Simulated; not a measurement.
**Monolayer of MgCl2, 3 atoms, biaxial strain +2.0 %**

Wanted: energy and frontier levels of the defect-free cell (PBEsol, HSE06 and r²SCAN).

Method: density functional theory, PAW datasets, plane waves.

## Step 1: The system as built

3 atoms (1 Mg, 2 Cl); a = 3.689 Å, b = 3.689 Å, c = 18.000 Å, α = 90.00°, β = 90.00°, γ = 120.00°.

Plan of the steps: (2) PBEsol relaxation at a 9×9×1 mesh, on 7 threads of Arm Neoverse-V2; (3) HSE06 single point at a 6×6×1 mesh, on 7 threads of Arm Neoverse-V2; (4) r²SCAN single point at a 6×6×1 mesh, on 7 threads of Arm Neoverse-V2.

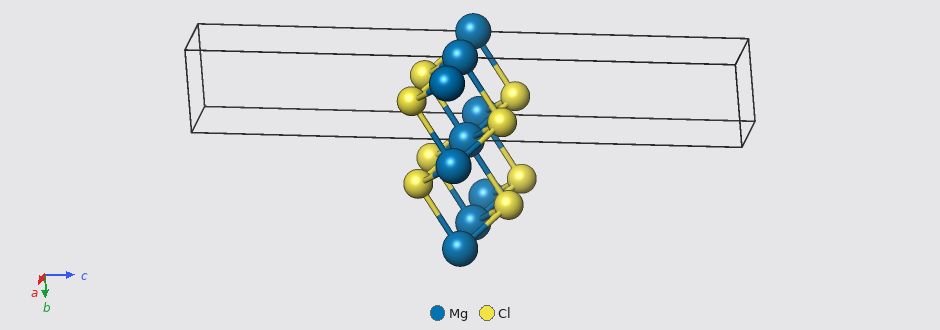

Start, viewed from the side, with c running across the picture; magnesium blue, chlorine yellow. 2×2×1 cells are drawn. Atoms on faces are repeated.

Coordinates:

```xyz
3
Lattice="3.6895 0.0000 0.0000 -1.8447 3.1952 0.0000 0.0000 0.0000 18.0000" Properties=species:S:1:pos:R:3 pbc="T T T"
Mg    0.0000    0.0000    9.0000
Cl    0.0000    2.1301   10.3715
Cl    1.8447    1.0651    7.6285
```

## Step 2: Relaxing the atoms with PBEsol

File in.yaml:

```yaml
crystal:
  lattice:
    - [3.689471, 0.000000, 0.000000]
    - [-1.844735, 3.195175, 0.000000]
    - [0.000000, 0.000000, 18.000000]
  atoms:
    - { symbol: Mg, position: [0.000000, 0.000000, 0.500000] }
    - { symbol: Cl, position: [0.333333, 0.666667, 0.576195] }
    - { symbol: Cl, position: [0.666667, 0.333333, 0.423805] }
kpoints:
  mp_grid: { grid: [9, 9, 1] }
hamiltonian:
  xc: pbesol
scf:
  occupations: { method: fermi_dirac, width: 0.01 }
relax:
  f_tol: 0.03
  max_steps: 80
  escape_saddle: false
  adjacent_minimum: "off"
output:
  forces: true
  eigenvalues: true
  populations: true
```

The run is started by

```sh
dft run in.yaml --threads 7 --pin off --max-ram 13300MiB --runs-dir r --events-out ev --progress --plain
```

From the report of the run (the log itself wasn't saved):

```
                           item            value
                    plane waves             4165
                       k points               12
                          bands               16
                      electrons               24
SCF iterations of the last step                3
               free energy (eV)       -4039.2702
        E at zero smearing (eV)       -4039.2702
              Fermi energy (eV)           -2.132
           largest force (eV/Å)  0.025 on atom 2
```

Run time: 1.1 s. Hardware: 7 threads of Arm Neoverse-V2, shared host; peak memory 0.64 GiB.

The walk:

```
accepted step  energy change (eV)  largest force component (eV/Å)  SCF cycles
            1               0.000                           0.174           6
            2              -0.005                           0.025           4
            3              -0.005                           0.025           3
```

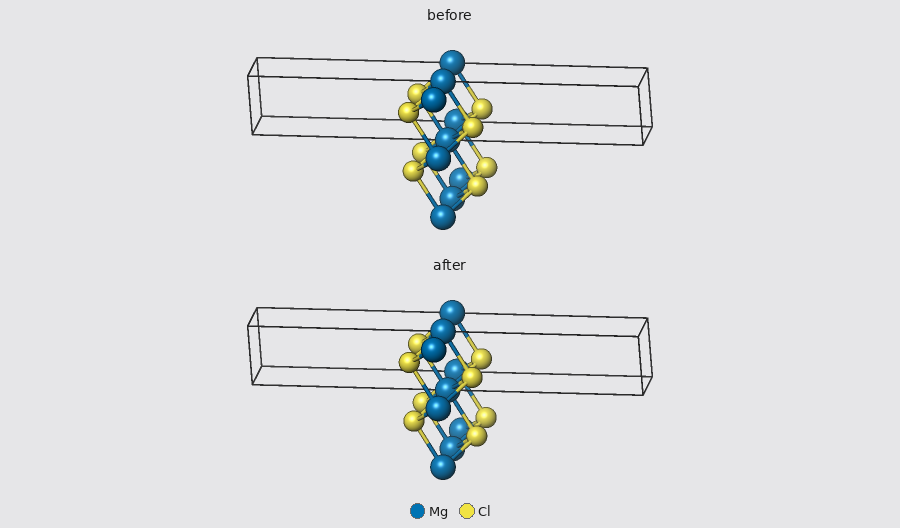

The cell before and after the relaxation. 2×2×1 cells are drawn.

Top filled level -5.108 eV, lowest empty level 0.822 eV: 5.93 eV apart at a 9×9×1 mesh.

The top filled level lies 8.30 eV and the lowest empty level 2.37 eV below the vacuum level.

## Step 3: HSE06 on the final geometry

File in.yaml:

```yaml
crystal:
  lattice:
    - [3.689471, 0.000000, 0.000000]
    - [-1.844735, 3.195175, 0.000000]
    - [0.000000, 0.000000, 18.000000]
  atoms:
    - { symbol: Mg, position: [0.000000, 0.000000, 0.500000] }
    - { symbol: Cl, position: [0.333333, 0.666667, 0.574461] }
    - { symbol: Cl, position: [0.666667, 0.333333, 0.425539] }
kpoints:
  mp_grid: { grid: [6, 6, 1] }
hamiltonian:
  xc: hse06
scf:
  occupations: { method: fermi_dirac, width: 0.01 }
output:
  forces: true
  eigenvalues: true
  populations: true
  eigenstates: { kpoints: [[0, 0, 0]], e_range: [-4.0, 4.0], localisation: true }
```

The run is started by

```sh
dft run in.yaml --threads 7 --pin off --max-ram 13300MiB --runs-dir r --events-out ev --progress --plain
```

The log of this run was not kept. Its report gave:

```
                   item            value
            plane waves             4165
               k points                7
                  bands               16
              electrons               24
         SCF iterations               12
   outer exchange loops                2
       free energy (eV)       -4090.2402
E at zero smearing (eV)       -4090.2402
      Fermi energy (eV)           -2.364
   largest force (eV/Å)  0.033 on atom 2
```

Run time: 12 s. Hardware: 7 threads of Arm Neoverse-V2, shared host; peak memory 2.1 GiB.

Spacing of the frontier levels at a 6×6×1 mesh: 7.43 eV (-6.087 to 1.339 eV).

The largest force by HSE06 is only 0.03 eV/Å (on Cl2), so the positions lie close to this level's own in this cell.

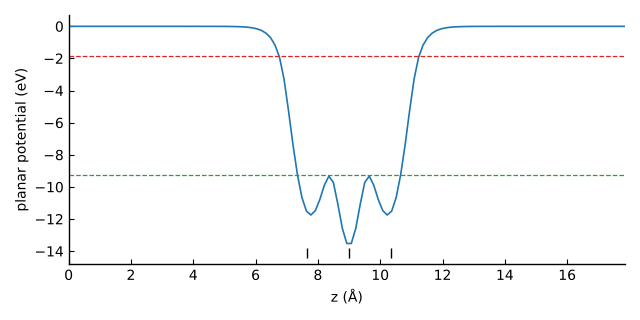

Planar mean of the electrostatic potential energy along c, from the vacuum level; ticks mark the atoms, dashed lines the top filled and lowest empty levels.

The top filled level lies 9.29 eV and the lowest empty level 1.86 eV below the vacuum level.

## Step 4: r²SCAN on the same atoms

in.yaml: that of step 3 with these lines changed.

```diff
@@ -12,3 +12,3 @@
 hamiltonian:
-  xc: hse06
+  xc: r2scan
 scf:
```

The run is started by

```sh
dft run in.yaml --threads 7 --pin off --max-ram 13300MiB --runs-dir r --events-out ev --progress --plain
```

The log of this run was not kept. Its report gave:

```
                   item            value
            plane waves             5393
               k points                7
                  bands               16
              electrons               24
         SCF iterations                6
       free energy (eV)       -4099.8978
E at zero smearing (eV)       -4099.8978
      Fermi energy (eV)           -2.009
   largest force (eV/Å)  0.061 on atom 2
```

Run time: 1.3 s. Hardware: 7 threads of Arm Neoverse-V2, shared host; peak memory 0.93 GiB.

At a 6×6×1 mesh the filled levels end at -5.500 eV and the empty ones begin at 1.461 eV, a spacing of 6.96 eV.

Forces by r²SCAN reach 0.06 eV/Å at most on these atoms (on Cl2).

The top filled level lies 8.71 eV and the lowest empty level 1.75 eV below the vacuum level.

## Step 5: Results

```
             level                   time  k points  top filled to lowest empty (eV)  top filled below vacuum (eV)  energy (eV/atom)
PBEsol, relaxation  1.1 s (7 CPU threads)     9×9×1                             5.93                          8.30        -1346.4234
             HSE06   12 s (7 CPU threads)     6×6×1                             7.43                          9.29        -1363.4134
            r²SCAN  1.3 s (7 CPU threads)     6×6×1                             6.96                          8.71        -1366.6326
```

```
     quantity                             value
   relaxation  3 recorded steps, 0.00 eV gained
largest shift     0.03 Å (Cl2 and others alike)
```

**Reading.** Relaxation gains 0.00 eV, with shifts up to 0.03 Å (Cl2 and others alike). At the same k points, r²SCAN gives a spacing 0.47 eV smaller than the 7.43 eV of HSE06. The relaxation ran on other k points, so part of any difference from the later rows can come from the mesh.
